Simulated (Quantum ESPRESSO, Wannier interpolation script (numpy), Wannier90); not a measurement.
# 1T WS2 monolayer: spin Hall conductivity from Wannier functions, part 3 of 3

Aim: the intrinsic spin Hall conductivity of 1T WS2 monolayer and its change with filling.

Quantum ESPRESSO and Wannier90; PBE, plane waves, spinors with spin–orbit coupling; Wannier interpolation.

So far. Step 10 (Berry-phase sums): On the meshes from coarse to fine the spin Hall component z:xy at 100 K reads -0.501, -0.648 and -0.652 (hbar/e) e²/h. The last step changes it by under 1 %. Step 10 (Berry-phase sums): The lowest 18 bands of the model come within 73 meV of the next, too close against the model's miss for its index to be trusted.

### 11. Spin Hall conductivity by postw90

Level of this step: PBE plane-wave DFT on spinors with spin-orbit coupling, PseudoDojo norm-conserving fully relativistic potentials; Wannier interpolation, rigid bands, intrinsic parts (Wannier90).

postw90 gives one component by its own formula, as a check of size and sign.

Input file w.win:

```
(the same file with)
berry = true
berry_task = shc
shc_method = qiao
berry_kmesh = 55 55 1
shc_alpha = 1
shc_beta = 2
shc_gamma = 3
kubo_adpt_smr = false
kubo_smr_fixed_en_width = 0.1
fermi_energy_min = 0.3883
fermi_energy_max = 2.3883
fermi_energy_step = 0.1
```

The run is started by

```bash
> OMP_NUM_THREADS=1 mpirun -n 4 postw90.x w > shc.out
```

Output:

```text
[excerpt: banners, tables of k-points and intermediate centres left out]
                                    SYSTEM
                                    ------
                              Lattice Vectors (Ang)
                    a_1     3.211806   0.000000   0.000000
                    a_2    -1.605903   2.781505   0.000000
                    a_3     0.000000   0.000000  16.080000
                   Unit Cell Volume:     143.65315  (Ang^3)
                        Reciprocal-Space Vectors (Ang^-1)
                    b_1     1.956278   1.129458  -0.000000
                    b_2     0.000000   2.258916   0.000000
                    b_3     0.000000  -0.000000   0.390745
 *----------------------------------------------------------------------------*
 |   Site       Fractional Coordinate          Cartesian Coordinate (Ang)     |
 +----------------------------------------------------------------------------+
 | w    1   0.00000   0.00000   0.50000   |    0.00000   0.00000   8.04000    |
 | s    1   0.33333   0.66667   0.59802   |   -0.00000   1.85434   9.61622    |
 | s    2   0.66667   0.33333   0.40198   |    1.60590   0.92717   6.46378    |
 *----------------------------------------------------------------------------*
 *-------------------------------- POSTW90 -----------------------------------*
 |  Number of Wannier Functions               :                28             |
 |  Number of electrons per state             :                 1             |
 |  Scissor shift applied to conduction bands :             0.000             |
 |  Number of valence bands                   :       not defined             |
 |  Fermi energy     :      21 steps from    0.388 to    2.388 eV             |
 |  Output verbosity (1=low, 5=high)          :                 1             |
[... cut ...]
 | Completeness relation is fully satisfied [Eq. (B1), PRB 56, 12847 (1997)]  |
 +----------------------------------------------------------------------------+
 |                  b_k Vectors (Ang^-1) and Weights (Ang^2)                  |
 |                  ----------------------------------------                  |
 |            No.         b_k(x)      b_k(y)      b_k(z)        w_b           |
 |            ---        --------------------------------     --------        |
 +----------------------------------------------------------------------------+
 |                           b_k Directions (Ang^-1)                          |
 |                           -----------------------                          |
 |            No.           x           y           z                         |
 |            ---        --------------------------------                     |
 +----------------------------------------------------------------------------+
 Reading restart information from file w.chk :
 written on   at 23:59:47 ... done
 Reading overlaps from w.mmn in get_AA_R
 Computed and read Wannier centres different. This can happen for guiding_centres=T
 Reading spin matrices from w.spn in get_SS_R : Created
 Reading spin matrices from w.spn in get_SHC_R : Created
 Reading overlaps from w.mmn in get_SHC_R
 Properties calculated in module  b e r r y
   * Spin Hall Conductivity
     Qiao's SHC (Phys.Rev.B 98.214402)
     Fermi energy scan
 Calculation started
   k-points       wall      diff
 Interpolation grid: 55 55 1
 Using fixed smearing
       fixed smearing width    0.100 eV
 Output data files related to Spin Hall conductivity:
   * w-shc-fermiscan.dat
 All done: postw90 exiting
```

T = 0 K, mesh [55, 55, 1]. Table of spin Hall conductivity, z:xy by shift of the Fermi energy, zero at the Fermi energy typed for the model:

```
shift of the Fermi energy (eV)  spin Hall conductivity, z:xy ((hbar/e) e²/h)
                        -1.000                                        -0.568
                        -0.900                                        -0.594
                        -0.800                                        -0.323
                        -0.700                                        -0.076
                        -0.600                                        -0.344
                        -0.500                                         -0.45
                        -0.400                                        -0.434
                        -0.300                                         -0.41
                        -0.200                                        -0.504
                        -0.100                                        -0.507
                         0.000                                        -0.507
                         0.100                                        -0.548
                         0.200                                        -0.672
                         0.300                                         -1.07
                         0.400                                         -1.02
                         0.500                                        -0.899
                         0.600                                        -0.694
                         0.700                                        -0.361
                         0.800                                        -0.046
                         0.900                                          0.15
                         1.000                                         0.303
```

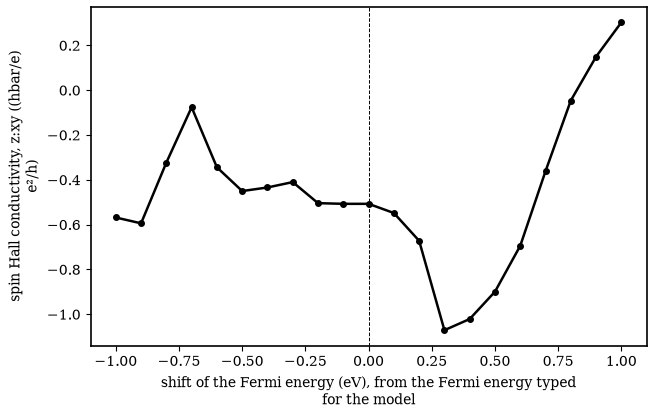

Spin Hall conductivity, z:xy, plotted against shift of the Fermi energy.

The scan is centred on the Fermi energy typed for the model. At zero temperature and on this coarse mesh it is a rough check: at zero shift it gives -0.507 against -0.652 from the script's dense sum.

### 12. A check by hand

The log gives -157.2 (ħ/e) × S/cm for a cell 16.08 Å high. A sheet's conductance is that value times the height: -157.2 S/cm × 16.08×10⁻⁸ cm = -2.528×10⁻⁵ S. One quantum is e²/h = 3.874×10⁻⁵ S, so the sheet carries -0.652 (ħ/e) × e²/h, whatever the vacuum.

### 13. Summary of results

```yaml
spin_hall_conductivity_z_xy_spin_current_field_at_100_k: -0.652 (hbar/e) e²/h
wannier_functions: 28, miss along the path 41 meV r.m.s. near the Fermi energy
```

The spin Hall conductivity z:xy is -0.652 (hbar/e) e²/h. Within ±1.0 eV this spin Hall component is largest in size, about -1.3, with the Fermi energy shifted by 0.40 eV, and it changes sign in that range; away from zero shift the mesh wasn't checked. Only the intrinsic part is computed; wherever there are carriers, scattering adds side-jump and skew parts of either sign.

[Logs and program files are shortened in this print: banners, set-up blocks, solver, clock and traceback lines can be left out without a mark of their own.]

[Logs are printed without paths, hosts, clocks, repeated set-up lines and the standing remarks that a program may print on its own settings, such as how far it seeks lower states.]

[Hosts, paths, dates, database ids (printed as entryN), source tags and the programs' standing remarks are cut or masked in the printed files.]

[Where a cell is said to come from a database of computed structures, the database is the Materials Project.]

[Lattice constants of own cells that a recipe calls measured were typed without a cited source.]

[This study's Quantum ESPRESSO runs used version 7.5.]
